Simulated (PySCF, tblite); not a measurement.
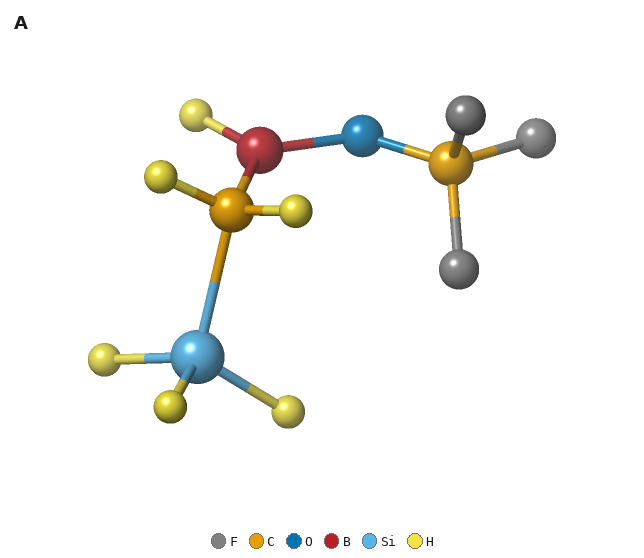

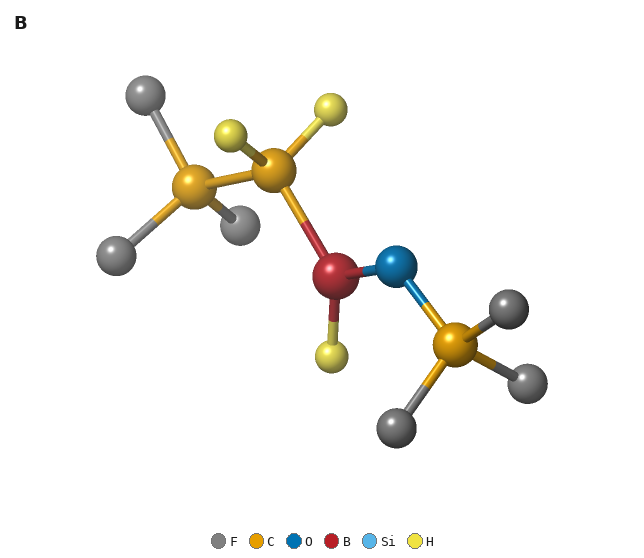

Two related species, optimised with GFN2-xTB; properties computed with PySCF 2.14.0. Both: charge 0, singlet.

**What are A and B?**

A is C2H6BF3OSi (FC(F)(F)OBC[SiH3]), B is C3H3BF6O (FC(F)(F)CBOC(F)(F)F).

Compare them. With PBE0/pcSseg-1: dipole moment (D), HOMO–LUMO gap (eV), HOMO energy (Kohn–Sham orbital) (eV), shielding of B (ppm), Hirshfeld charge of B (e), IAO charge of B (e). With GFN2-xTB: mean B–C length (Å), mean B–H length (Å), mean B–O length (Å).

| quantity | A | B |
| --- | --- | --- |
| dipole moment (D) | 2.11 | 1.30 |
| HOMO–LUMO gap (eV) | 8.18 | 8.71 |
| HOMO energy (Kohn–Sham orbital) (eV) | −9.25 | −10.21 |
| shielding of B (ppm) | 47.8 | 48.8 |
| Hirshfeld charge of B (e) | 0.20 | 0.22 |
| IAO charge of B (e) | 0.29 | 0.32 |
| mean B–C length (Å) | 1.545 | 1.587 |
| mean B–H length (Å) | 1.169 | 1.173 |
| mean B–O length (Å) | 1.380 | 1.356 |

Each is one conformer, and GFN2-xTB frequency runs at these geometries show minima.

The geometry is semi-empirical. Around B, Si such bond lengths and angles can be off by a tenth of an ångström or more and by several degrees, and values that hang on the shape move with them.

Wall-clock times with 14 atoms in the input: PBE0/pcSseg-1 NMR shielding in PySCF (2 runs), 27 to 37 s each. They ran on one thread of Arm Neoverse V1. The times give a sense of scale. The hosts were shared, so the times are rough.
